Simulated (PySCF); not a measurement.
```csv
atom,x (Å),y (Å),z (Å)
C,2.2967,0.0109,0.1573
C,0.8859,0.5542,0.3532
C,-0.1885,-0.3219,-0.2627
Cl,-0.2287,-1.9142,0.5843
Si,-1.9610,0.3999,-0.1445
O,-3.0277,-0.6486,-0.7607
H,2.3973,-0.9675,0.6213
H,2.5256,-0.0862,-0.9020
H,3.0254,0.6807,0.6074
H,0.6844,0.6745,1.4195
H,0.8047,1.5393,-0.1136
H,0.0825,-0.5658,-1.2923
H,-2.2182,0.6740,1.2673
H,-2.0849,1.5549,-1.0210
H,-2.9980,-1.5764,-0.5352
```

Geometry: GFN2-xTB.

Method: B3LYP/def2-SVPD, SCF density, gas phase in PySCF.

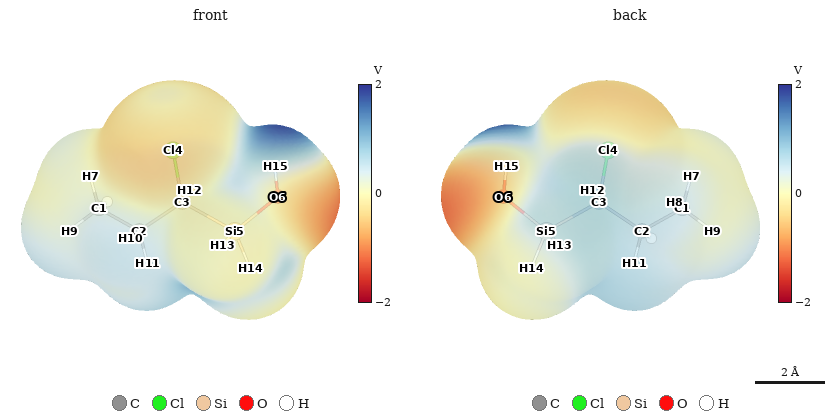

C3H9ClOSi. The electrostatic potential painted on the density surface at 0.001 e/bohr³, seen from the front and from behind; the colour scale runs from red (negative) to blue (positive).

Where is the surface potential most negative and most positive?

The most negative region (about −1.1 V) lies over O6, the most positive (about +1.7 V) over H15. O6 is a likely acceptor of a hydrogen bond.

Timing: the TDDFT B3LYP/def2-SVPD run behind this (15 atoms in its input) needed 41 s of wall time on one thread of Arm Neoverse V1, with a peak memory of 0.84 GiB. The host was shared with other jobs.
